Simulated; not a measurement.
# Dielectric response of MgO (110) films, part 3 of 5

Aim: the electronic and static ε of rocksalt MgO (110) from films of several thicknesses in a field.

Plane-wave DFT, PBE, built-in PAW (the session's first sound run).

So far, thickness (Å): step 6 (response with the atoms held, 10 atoms, units 5) 7.44.

## (10) Relaxation, 16 atoms, units 8

This step: plane-wave DFT, PBE, built-in PAW.

System of this step: MgO (110), 8 units. The cell holds 16 atoms: 8 Mg and 8 O. Cell: a = 2.977 Å, b = 4.210 Å, c = 28.419 Å, α = 90.0°, β = 90.0°, γ = 90.0°. It derives from MgO (rocksalt MgO). Vacuum lies along c.

The next thickness, treated alike, so that differences show the interior and the faces cancel.

input.yaml reads:

```yaml
crystal:
  lattice:
    - [2.97691955, 0.0, 0.0]
    - [0.0, 4.21, 0.0]
    - [0.0, 0.0, 28.4192184208]
  atoms:
    - { symbol: Mg, position: [0.5, 0.5, 0.3166871047] }
    - { symbol: O, position: [0.5, 0.0, 0.3166871047] }
    - { symbol: Mg, position: [0.0, 0.0, 0.3690622177] }
    - { symbol: O, position: [0.0, 0.5, 0.3690622177] }
    - { symbol: Mg, position: [0.5, 0.5, 0.4214373306] }
    - { symbol: O, position: [0.5, 0.0, 0.4214373306] }
    - { symbol: Mg, position: [0.0, 0.0, 0.4738124435] }
    - { symbol: O, position: [0.0, 0.5, 0.4738124435] }
    - { symbol: Mg, position: [0.5, 0.5, 0.5261875565] }
    - { symbol: O, position: [0.5, 0.0, 0.5261875565] }
    - { symbol: Mg, position: [0.0, 0.0, 0.5785626694] }
    - { symbol: O, position: [0.0, 0.5, 0.5785626694] }
    - { symbol: Mg, position: [0.5, 0.5, 0.6309377823] }
    - { symbol: O, position: [0.5, 0.0, 0.6309377823] }
    - { symbol: Mg, position: [0.0, 0.0, 0.6833128953] }
    - { symbol: O, position: [0.0, 0.5, 0.6833128953] }
kpoints:
  mp_grid: { grid: [10, 6, 1] }
hamiltonian:
  xc: pbe
scf:
  occupations: { method: fixed }
  convergence: { dr2_threshold: 1.0e-09 }
efield:
  axis: 3
  dipole_correction: true
  ramp_position: 0.97
  ramp_width: 0.06
relax:
  f_tol: 0.003
  max_steps: 100
output:
  write_potential: true
  write_density: true
  volumetric_format: npy
```

Command:

```sh
$ dft run input.yaml --threads 4 --pin off --max-ram 8192MiB --backend cpu --events-out ev --progress --plain --runs-dir out
```

Numbers of over 12 decimals in the logs are rounded to 6 here.

The log of the run:

```text
[...]
Crystal: 16 atoms, lattice volume = 356.173 Å³
Basis set: ecut = 420 eV, 6905 PW (Γ), exchange–correlation on 40×60×384 points (8 copies of the dense FFT grid, shifted against one another)
Bands: 80, of which v1, the nominal top of the filled ones, is band 64 counted from 1 (63 counted from 0)
Symmetry: 4 space group operations
k-points: 24 of 60
[...]
- { symbol: Mg, position: [0.5, 0.5, 0.527113] }
    - { symbol: O, position: [0.5, 0.0, 0.526647] }
    - { symbol: Mg, position: [0.0, 0.0, 0.578747] }
    - { symbol: O, position: [0.0, 0.5, 0.579499] }
    - { symbol: Mg, position: [0.5, 0.5, 0.635536] }
    - { symbol: O, position: [0.5, 0.0, 0.633482] }
    - { symbol: Mg, position: [0.0, 0.0, 0.681406] }
    - { symbol: O, position: [0.0, 0.5, 0.684545] }
[key lines of the parts left out:]
SCF converged after 6 iterations
Free energy (F): -19949.694822 eV
Fermi energy:    1.147591 eV
Dipole field:    D = 0.000000 V/Å  (p = 0.000000 e·Å, saw-weighted, corrected)
Work function:   Φ+ = 4.6061 eV   Φ− = 4.6061 eV
```

Run time: 95 s. Hardware: 4 threads of Arm Neoverse V1, shared host; peak memory 1.1 GiB.

Step by step:

| step | energy less that of the first step (eV) | largest force component (eV/Å) |
| --- | --- | --- |
| 1 | 0.0000 | 0.9918 |
| 2 | -0.1310 | 0.6152 |
| 3 | -0.2177 | 0.1290 |
| 4 | -0.2225 | 0.0394 |
| 5 | -0.2227 | 0.0065 |
| 6 | -0.2227 | 0.0004 |

Forces are held to the 4 operations that the run works with; a distortion that breaks them can't arise in this run.

The atoms that moved most (Å):

| atom | dx | dy | dz | length |
| --- | --- | --- | --- | --- |
| Mg13 | 0.000 | 0.000 | 0.131 | 0.131 |
| Mg3 | 0.000 | 0.000 | -0.131 | 0.131 |
| O4 | 0.000 | 0.000 | -0.072 | 0.072 |
| O14 | 0.000 | 0.000 | 0.072 | 0.072 |
| Mg1 | 0.000 | 0.000 | 0.054 | 0.054 |
| Mg15 | 0.000 | 0.000 | -0.054 | 0.054 |
| O16 | 0.000 | 0.000 | 0.035 | 0.035 |
| O2 | 0.000 | 0.000 | -0.035 | 0.035 |

The relaxation took 6 steps and lowered the energy by 0.22 eV; the largest force on the free atoms ends at 3.9e-4 eV/Å.

The gap is 2.09 eV, with the valence edge 4.61 eV and the conduction edge 2.52 eV under the upper vacuum level.

## (11) The relaxed film, single point, 16 atoms, units 8

The next thickness, treated alike, so that differences show the interior and the faces cancel.

input.yaml reads:

```yaml
crystal:
  lattice:
    - [2.97691955, 0.0, 0.0]
    - [0.0, 4.21, 0.0]
    - [0.0, 0.0, 28.4192184208]
  atoms:
    - { symbol: Mg, position: [0.5, 0.5, 0.3185943506] }
    - { symbol: O, position: [0.5, 0.0, 0.3154552557] }
    - { symbol: Mg, position: [0.0, 0.0, 0.3644638366] }
    - { symbol: O, position: [0.0, 0.5, 0.3665182721] }
    - { symbol: Mg, position: [0.5, 0.5, 0.4212525282] }
    - { symbol: O, position: [0.5, 0.0, 0.4205006803] }
    - { symbol: Mg, position: [0.0, 0.0, 0.4728869787] }
    - { symbol: O, position: [0.0, 0.5, 0.4733526871] }
    - { symbol: Mg, position: [0.5, 0.5, 0.5271130221] }
    - { symbol: O, position: [0.5, 0.0, 0.5266473124] }
    - { symbol: Mg, position: [0.0, 0.0, 0.5787474726] }
    - { symbol: O, position: [0.0, 0.5, 0.5794993185] }
    - { symbol: Mg, position: [0.5, 0.5, 0.635536164] }
    - { symbol: O, position: [0.5, 0.0, 0.6334817268] }
    - { symbol: Mg, position: [0.0, 0.0, 0.6814056498] }
    - { symbol: O, position: [0.0, 0.5, 0.6845447444] }
kpoints:
  mp_grid: { grid: [10, 6, 1] }
hamiltonian:
  xc: pbe
scf:
  occupations: { method: fixed }
  convergence: { dr2_threshold: 1.0e-09 }
efield:
  axis: 3
  dipole_correction: true
  ramp_position: 0.97
  ramp_width: 0.06
output:
  eigenvalues: true
  write_potential: true
  write_density: true
  volumetric_format: npy
  elf: true
```

The log of the run:

```text
[...]
Crystal: 16 atoms, lattice volume = 356.173 Å³
Basis set: ecut = 420 eV, 6905 PW (Γ)
Bands: 80, of which v1, the nominal top of the filled ones, is band 64 counted from 1 (63 counted from 0)
Symmetry: 4 space group operations
k-points: 24 of 60
[...]
k-point 0: bands = [... 60 lower, 0.1548, 0.2353, 1.1475, 1.1476, 3.2332, 3.3477, 5.4413, 5.7966, ... 12 higher]
  k-point 1: bands = [... 60 lower, 0.1066, 0.1496, 1.1243, 1.1244, 3.5949, 3.6389, 5.7807, 6.0757, ... 12 higher]
  k-point 2: bands = [... 60 lower, 0.0929, 0.1154, 1.0793, 1.0793, 4.1910, 4.1980, 6.5573, 6.7761, ... 12 higher]
  k-point 23: bands = [... 60 lower, -0.3134, -0.3134, 0.2903, 0.2903, 6.2348, 6.2348, 8.2855, 8.2855, ... 12 higher]
[key lines of the parts left out:]
SCF converged after 10 iterations
Free energy (F): -19949.695640 eV
Fermi energy:    1.147568 eV
Dipole field:    D = -0.000000 V/Å  (p = -0.000001 e·Å, saw-weighted, corrected)
Work function:   Φ+ = 4.6062 eV   Φ− = 4.6061 eV
```

Elapsed: 28 s, on 4 threads; peak memory 1.2 GiB.

The gap is 2.09 eV, with the valence edge 4.61 eV and the conduction edge 2.52 eV under the upper vacuum level.

## (12) Single point, 16 atoms, units 8, field 0.05 V/Å

Edit input.yaml of step 11 so:

```diff
@@ -28,3 +28,3 @@
   occupations: { method: fixed }
-  convergence: { dr2_threshold: 1.0e-09 }
+  convergence: { dr2_threshold: 1.0e-10 }
 efield:
@@ -34,4 +34,4 @@
   ramp_width: 0.06
+  amplitude: 0.05
 output:
-  eigenvalues: true
   write_potential: true
@@ -39,2 +39 @@
   volumetric_format: npy
-  elf: true
```

The log of the run:

```text
[...]
Crystal: 16 atoms, lattice volume = 356.173 Å³
Basis set: ecut = 420 eV, 6905 PW (Γ)
Bands: 80, of which v1, the nominal top of the filled ones, is band 64 counted from 1 (63 counted from 0)
Symmetry: 4 space group operations
k-points: 24 of 60
[...]
k-point 0: bands = [... 60 lower, 0.1652, 0.2394, 1.0705, 1.2243, 3.1793, 3.4003, 5.3685, 5.6917, ... 12 higher]
  k-point 1: bands = [... 60 lower, 0.1239, 0.1551, 1.0471, 1.2014, 3.5145, 3.7181, 5.6727, 6.0137, ... 12 higher]
  k-point 2: bands = [... 60 lower, 0.0356, 0.1738, 1.0017, 1.1567, 4.0893, 4.2988, 6.4063, 6.9013, ... 12 higher]
  k-point 23: bands = [... 60 lower, -0.3432, -0.2546, 0.2193, 0.3615, 6.1504, 6.3187, 8.1780, 8.3924, ... 12 higher]
[key lines of the parts left out:]
SCF converged after 14 iterations
Free energy (F): -19949.696473 eV
Fermi energy:    1.224329 eV
Dipole field:    D = 0.016939 V/Å  (p = 0.033342 e·Å, saw-weighted, corrected)
```

The job ended after 33 s (4 threads; peak memory 1.2 GiB).

The dipole is 0.0333 e·Å, and the gap on the mesh 1.955 eV.

## (13) Atoms held, 16 atoms, units 8, field -0.05 V/Å

Edit input.yaml of step 12 so:

```diff
@@ -34,3 +34,3 @@
   ramp_width: 0.06
-  amplitude: 0.05
+  amplitude: -0.05
 output:
```

The log of the run:

```text
[...]
Crystal: 16 atoms, lattice volume = 356.173 Å³
Basis set: ecut = 420 eV, 6905 PW (Γ)
Bands: 80, of which v1, the nominal top of the filled ones, is band 64 counted from 1 (63 counted from 0)
Symmetry: 4 space group operations
k-points: 24 of 60
[...]
k-point 0: bands = [... 60 lower, 0.1652, 0.2394, 1.0705, 1.2243, 3.1793, 3.4003, 5.3685, 5.6917, ... 12 higher]
  k-point 1: bands = [... 60 lower, 0.1239, 0.1551, 1.0471, 1.2014, 3.5145, 3.7181, 5.6727, 6.0137, ... 12 higher]
  k-point 2: bands = [... 60 lower, 0.0356, 0.1738, 1.0017, 1.1567, 4.0893, 4.2988, 6.4063, 6.9013, ... 12 higher]
  k-point 23: bands = [... 60 lower, -0.3432, -0.2546, 0.2193, 0.3615, 6.1504, 6.3187, 8.1780, 8.3924, ... 12 higher]
[key lines of the parts left out:]
SCF converged after 14 iterations
Free energy (F): -19949.696473 eV
Fermi energy:    1.224330 eV
Dipole field:    D = -0.016939 V/Å  (p = -0.033342 e·Å, saw-weighted, corrected)
```

Run time: 32 s. Hardware: 4 threads; peak memory 1.2 GiB.

The dipole is -0.0333 e·Å, and the gap on the mesh 1.955 eV.

## (14) Response with the atoms held, 16 atoms, units 8

This step: plane-wave DFT, PBE, built-in PAW; response to a field along the normal, atoms held.

Local field over the applied field, running mean. From the potentials at -0.05 and 0.05 V/Å; running mean over 1.488 Å, taken twice. The local field over applied field by z:

| z (Å) | local field over applied field |
| --- | --- |
| 4 | 0.999 |
| 6 | 0.965 |
| 8 | 0.501 |
| 10 | 0.246 |
| 12 | 0.301 |
| 14 | 0.308 |
| 16 | 0.297 |
| 18 | 0.277 |
| 20 | 0.362 |
| 22 | 0.928 |
| 24 | 0.998 |

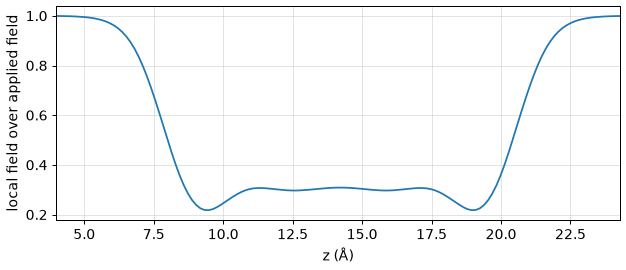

Local field over applied field, plotted against z.

The induced dipole is that of a conductor 9.63 Å thick.

## (15) Relaxation, 24 atoms, units 12

This step: plane-wave DFT, PBE, built-in PAW.

System of this step: MgO (110), 12 units. The cell holds 24 atoms: 12 Mg and 12 O. Cell: a = 2.977 Å, b = 4.210 Å, c = 34.373 Å, α = 90.0°, β = 90.0°, γ = 90.0°. It derives from MgO (rocksalt MgO). Vacuum lies along c.

The next thickness, treated alike, so that differences show the interior and the faces cancel.

input.yaml reads:

```yaml
crystal:
  lattice:
    - [2.97691955, 0.0, 0.0]
    - [0.0, 4.21, 0.0]
    - [0.0, 0.0, 34.3730575184]
  atoms:
    - { symbol: Mg, position: [0.5, 0.5, 0.2618329776] }
    - { symbol: O, position: [0.5, 0.0, 0.2618329776] }
    - { symbol: Mg, position: [0.0, 0.0, 0.3051360726] }
    - { symbol: O, position: [0.0, 0.5, 0.3051360726] }
    - { symbol: Mg, position: [0.5, 0.5, 0.3484391676] }
    - { symbol: O, position: [0.5, 0.0, 0.3484391676] }
    - { symbol: Mg, position: [0.0, 0.0, 0.3917422626] }
    - { symbol: O, position: [0.0, 0.5, 0.3917422626] }
    - { symbol: Mg, position: [0.5, 0.5, 0.4350453575] }
    - { symbol: O, position: [0.5, 0.0, 0.4350453575] }
    - { symbol: Mg, position: [0.0, 0.0, 0.4783484525] }
    - { symbol: O, position: [0.0, 0.5, 0.4783484525] }
    - { symbol: Mg, position: [0.5, 0.5, 0.5216515475] }
    - { symbol: O, position: [0.5, 0.0, 0.5216515475] }
    - { symbol: Mg, position: [0.0, 0.0, 0.5649546425] }
    - { symbol: O, position: [0.0, 0.5, 0.5649546425] }
    - { symbol: Mg, position: [0.5, 0.5, 0.6082577374] }
    - { symbol: O, position: [0.5, 0.0, 0.6082577374] }
    - { symbol: Mg, position: [0.0, 0.0, 0.6515608324] }
    - { symbol: O, position: [0.0, 0.5, 0.6515608324] }
    - { symbol: Mg, position: [0.5, 0.5, 0.6948639274] }
    - { symbol: O, position: [0.5, 0.0, 0.6948639274] }
    - { symbol: Mg, position: [0.0, 0.0, 0.7381670224] }
    - { symbol: O, position: [0.0, 0.5, 0.7381670224] }
kpoints:
  mp_grid: { grid: [10, 6, 1] }
hamiltonian:
  xc: pbe
scf:
  occupations: { method: fixed }
  convergence: { dr2_threshold: 1.0e-09 }
efield:
  axis: 3
  dipole_correction: true
  ramp_position: 0.97
  ramp_width: 0.06
relax:
  f_tol: 0.003
  max_steps: 100
output:
  write_potential: true
  write_density: true
  volumetric_format: npy
```

The log of the run:

```text
[...]
Crystal: 24 atoms, lattice volume = 430.792 Å³
Basis set: ecut = 420 eV, 8325 PW (Γ), exchange–correlation on 40×60×480 points (8 copies of the dense FFT grid, shifted against one another)
Bands: 120, of which v1, the nominal top of the filled ones, is band 96 counted from 1 (95 counted from 0)
Symmetry: 4 space group operations
k-points: 24 of 60
[...]
- { symbol: Mg, position: [0.5, 0.5, 0.610177] }
    - { symbol: O, position: [0.5, 0.0, 0.609899] }
    - { symbol: Mg, position: [0.0, 0.0, 0.653041] }
    - { symbol: O, position: [0.0, 0.5, 0.653614] }
    - { symbol: Mg, position: [0.5, 0.5, 0.699921] }
    - { symbol: O, position: [0.5, 0.0, 0.698245] }
    - { symbol: Mg, position: [0.0, 0.0, 0.737879] }
    - { symbol: O, position: [0.0, 0.5, 0.740460] }
[key lines of the parts left out:]
SCF converged after 6 iterations
Free energy (F): -29926.230146 eV
Fermi energy:    2.527751 eV
Dipole field:    D = 0.000000 V/Å  (p = 0.000000 e·Å, saw-weighted, corrected)
Work function:   Φ+ = 4.6037 eV   Φ− = 4.6036 eV
```

Elapsed: 3.5 min, on 4 threads; peak memory 1.6 GiB; 14 min of CPU time.

Step by step:

| step | energy less that of the first step (eV) | largest force component (eV/Å) |
| --- | --- | --- |
| 1 | 0.0000 | 0.9917 |
| 2 | -0.1432 | 0.6161 |
| 3 | -0.2335 | 0.1191 |
| 4 | -0.2377 | 0.0250 |
| 5 | -0.2378 | 0.0076 |
| 6 | -0.2379 | 0.0002 |

Forces are held to the 4 operations that the run works with; a distortion that breaks them can't arise in this run.

The atoms that moved most (Å):

| atom | dx | dy | dz | length |
| --- | --- | --- | --- | --- |
| Mg21 | 0.000 | 0.000 | 0.174 | 0.174 |
| Mg3 | 0.000 | 0.000 | -0.174 | 0.174 |
| O22 | 0.000 | 0.000 | 0.116 | 0.116 |
| O4 | 0.000 | 0.000 | -0.116 | 0.116 |
| O24 | 0.000 | 0.000 | 0.079 | 0.079 |
| O2 | 0.000 | 0.000 | -0.079 | 0.079 |
| O6 | 0.000 | 0.000 | -0.071 | 0.071 |
| O20 | 0.000 | 0.000 | 0.071 | 0.071 |

Final coordinates:

```cif
data_structure
_symmetry_space_group_name_H-M 'P 1'
_symmetry_Int_Tables_number 1
_cell_length_a 2.9769
_cell_length_b 4.2100
_cell_length_c 34.3731
_cell_angle_alpha 90.000
_cell_angle_beta 90.000
_cell_angle_gamma 90.000
_cell_volume 430.79
loop_
_atom_site_label
_atom_site_type_symbol
_atom_site_fract_x
_atom_site_fract_y
_atom_site_fract_z
_atom_site_occupancy
Mg1 Mg 0.50000 0.50000 0.26212 1
O2 O 0.50000 0.00000 0.25954 1
Mg3 Mg 0.00000 0.00000 0.30008 1
O4 O 0.00000 0.50000 0.30175 1
Mg5 Mg 0.50000 0.50000 0.34696 1
O6 O 0.50000 0.00000 0.34639 1
Mg7 Mg 0.00000 0.00000 0.38982 1
O8 O 0.00000 0.50000 0.39010 1
Mg9 Mg 0.50000 0.50000 0.43422 1
O10 O 0.50000 0.00000 0.43410 1
Mg11 Mg 0.00000 0.00000 0.47796 1
O12 O 0.00000 0.50000 0.47803 1
Mg13 Mg 0.50000 0.50000 0.52204 1
O14 O 0.50000 0.00000 0.52197 1
Mg15 Mg 0.00000 0.00000 0.56578 1
O16 O 0.00000 0.50000 0.56590 1
Mg17 Mg 0.50000 0.50000 0.61018 1
O18 O 0.50000 0.00000 0.60990 1
Mg19 Mg 0.00000 0.00000 0.65304 1
O20 O 0.00000 0.50000 0.65361 1
Mg21 Mg 0.50000 0.50000 0.69992 1
O22 O 0.50000 0.00000 0.69825 1
Mg23 Mg 0.00000 0.00000 0.73788 1
O24 O 0.00000 0.50000 0.74046 1
```

Running mean over 1.488 Å of the planar mean; the ramp of the sawtooth is left out. Table of electron's electrostatic potential energy less the highest filled level by z:

| z (Å) | electron's electrostatic potential energy less the highest filled level (eV) |
| --- | --- |
| 5.0 | 4.60 |
| 7.5 | 3.81 |
| 10.0 | -6.86 |
| 12.5 | -6.11 |
| 15.0 | -6.02 |
| 17.5 | -5.93 |
| 20.0 | -5.84 |
| 22.5 | -5.93 |
| 25.0 | -6.81 |
| 27.5 | 4.46 |
| 30.0 | 4.60 |

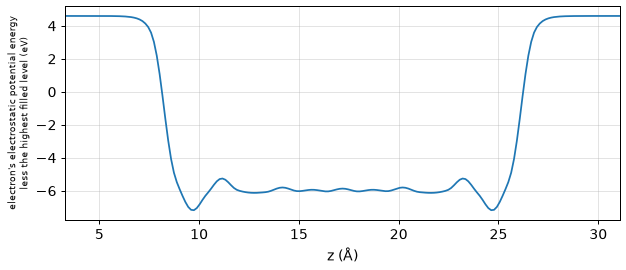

Electron's electrostatic potential energy less the highest filled level, plotted against z.

The relaxation took 6 steps and lowered the energy by 0.24 eV; the largest force on the free atoms ends at 1.5e-4 eV/Å.

The gap is 2.13 eV, with the valence edge 4.60 eV and the conduction edge 2.48 eV under the upper vacuum level.

## (16) Side by side

Times are for 4 threads of Arm Neoverse V1, shared host. The runs compared:

| no. | units | gap by band count (eV) | ionisation energy, upper face (eV) | electron affinity, upper face (eV) | time | memory (GiB) |
| --- | --- | --- | --- | --- | --- | --- |
| 1 | 5 | 1.878 | 4.569 | 2.692 | 38 s | 0.71 |
| 2 | 8 | 2.086 | 4.606 | 2.521 | 95 s | 1.1 |
| 3 | 12 | 2.129 | 4.604 | 2.475 | 3.5 min | 1.6 |

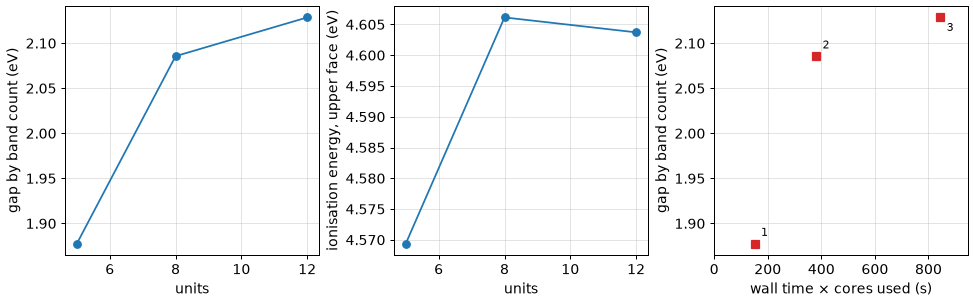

The series as plots; the last panel sets the first result against cost, with the runs numbered as in the table.

The valence density, planar mean (5) oscillates, so the rows of the table below give means over windows of 1.48 Å about each position, cut where the curve ends. Its maxima inside the range that stand out by 2 % of the span (Å: e/Å³): 9.0: 1.59, 10.4: 1.60, 12.0: 1.63, 13.6: 1.60, 14.9: 1.59. Its minima: 9.8: 0.341, 11.2: 0.265, 12.7: 0.265, 14.2: 0.341.

The runs together. Table of valence density, planar mean by z; means over each step:

| z (Å) | 5 (e/Å³) | 8 (e/Å³) | 12 (e/Å³) |
| --- | --- | --- | --- |
| 5.18 | 5.6e-5 | 5.9e-5 | 6.7e-5 |
| 6.66 | 0.00266 | 0.00287 | 0.00328 |
| 8.14 | 0.260 | 0.288 | 0.331 |
| 9.62 | 0.966 | 0.982 | 0.986 |
| 11.10 | 0.786 | 0.756 | 0.759 |
| 12.58 | 0.795 | 0.862 | 0.857 |
| 14.06 | 0.962 | 0.815 | 0.822 |
| 15.54 | 0.535 | 0.862 | 0.840 |
| 17.02 | 0.00555 | 0.783 | 0.830 |
| 18.50 | 1.1e-4 | 0.957 | 0.841 |
| 19.98 | 2.4e-6 | 0.585 | 0.833 |
| 21.46 | 0 | 0.00652 | 0.856 |
| 22.94 | 0 | 1.3e-4 | 0.802 |

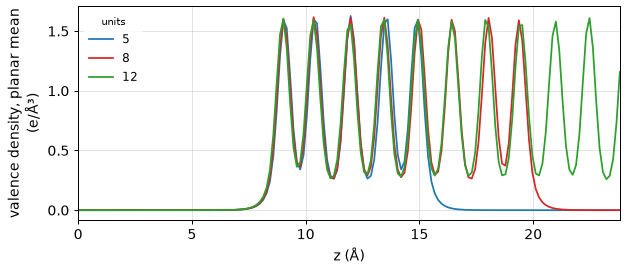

Valence density, planar mean against z.

(Part 3 of 5 ends here.)

[Logs are printed without paths, hosts, clocks, repeated set-up lines and the standing remarks that a program may print on its own settings, such as how far it seeks lower states.]

[Hosts, paths, dates, database ids (printed as entryN), source tags and the programs' standing remarks are cut or masked in the printed files.]

[Maps of the electrostatic potential energy from the program leave out the sawtooth potential of an applied field or a dipole correction, so their vacuum need not be flat; planar profiles and work functions include it.]
